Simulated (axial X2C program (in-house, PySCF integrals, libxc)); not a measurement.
Diatomic calculation in the non-relativistic limit for LvH⁺

- system: LvH⁺, single determinant with M_S = 1 and |Λ| = 0.
- method: LDA, spin-free X2C-1e, speed of light times 100, Lv dyall-v2z, H dyall-v2z (cores contracted) (axial X2C program (in-house, PySCF integrals, libxc))

### The input
```
{"zs": [116, 1], "q": 1, "bas": ["dyall-v2z", "dyall-v2z"], "levels": ["PBE0", "HF", "B3LYP", "LDA"], "cc": false, "r0": 2.07, "npts": 10, "nst": 2, "ntry": 6, "opt": {"cfac": 100}}
```

The line is the task of a batch: nuclear charges, charge, bases, the levels to run, a first guess of the distance and further settings. This report covers LDA without spin-orbit coupling. The log is that of the reference distance 1.901 Å.

The run was one of a batch that the task file lists, launched with:
```bash
python <driver script> task.json out
```

### Log
```
spin-free X2C-1e  LDA
basis functions 124  fitting functions 863  grid points 5069
iter        total energy     max residual
   1     -44476.466768782     1.14e+00
   2     -44476.476983700     7.72e-03
   3     -44476.476750528     6.82e-03
   4     -44476.477182105     3.42e-03
   5     -44476.477477873     4.10e-04
   6     -44476.477479939     8.09e-05
   7     -44476.477480015     1.25e-05
   8     -44476.477480016     3.28e-06
converged
one-electron -60871.13381311  Coulomb 16983.48596432  exact exchange 0.00000000  xc functional -621.12029744  nuclear repulsion 32.29066621
```

### The points of the curve

| R (Å) | E (hartree) | dipole (D; origin at the first atom, positive when the second is positive) | highest filled (eV) | lowest empty (eV) |
| --- | --- | --- | --- | --- |
| 1.654 | −44476.454787 | 0.77 | −12.83 | −11.68 |
| 1.730 | −44476.467406 | 0.73 | −12.81 | −11.66 |
| 1.787 | −44476.473122 | 0.71 | −12.80 | −11.65 |
| 1.844 | −44476.476317 | 0.70 | −12.79 | −11.64 |
| 1.901 | −44476.477480 | 0.69 | −12.78 | −11.63 |
| 1.968 | −44476.476822 | 0.69 | −12.77 | −11.61 |
| 2.034 | −44476.474487 | 0.71 | −12.76 | −11.60 |
| 2.120 | −44476.469695 | 0.73 | −12.74 | −11.59 |
| 2.224 | −44476.461994 | 0.78 | −12.73 | −11.57 |
| 2.376 | −44476.448874 | 0.90 | −12.71 | −11.54 |

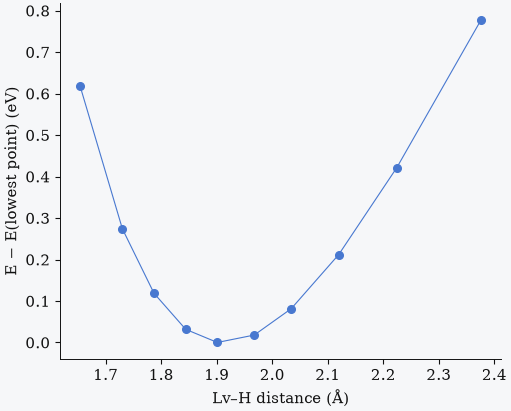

Fig. 1: Energy at 10 bond lengths, for one set of occupations held fixed; the line joins the points. A polynomial of degree 6 through 9 points gives rₑ = 1.912 Å, ωₑ = 1869 cm⁻¹, ωₑxₑ = 28 cm⁻¹ and Bₑ = 4.593 cm⁻¹. The minimum lies 3.00 eV below Lv⁺ + H, each computed as one determinant at the same level.

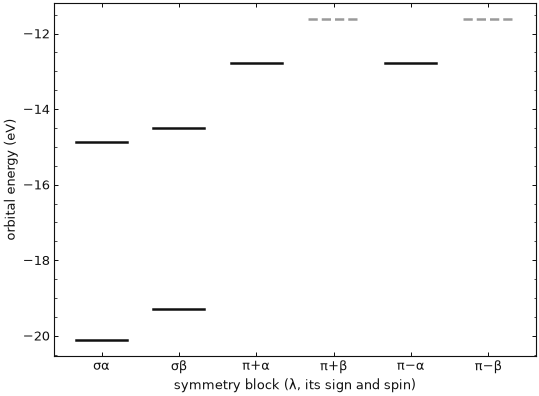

Fig. 2: Orbital energies near the frontier at 1.90 Å, filled (solid) and empty (dashed); a label such as π−α means λ = −1 and α spin. The highest filled orbital (π−α; 99 % Lv p) lies at −12.78 eV, the lowest empty one (π−β; 99 % Lv p) at −11.63 eV.

### Summary

- outcome: converged
- bond length rₑ: 1.912 Å
- ωₑ: 1869 cm⁻¹
- energy at the minimum: −44476.47751 hartree
- depth below the fragments: 3.00 eV
- largest ⟨S²⟩ along the curve: 2.01
- hardware: 1 thread of Arm Neoverse N1, 16 GiB of memory available, shared host
- wall time: 1.7 s
- peak memory: 0.26 GiB

### Notes

Limits: the speed of light is raised 100-fold, which removes relativity, so these aren't the values of the real molecule.
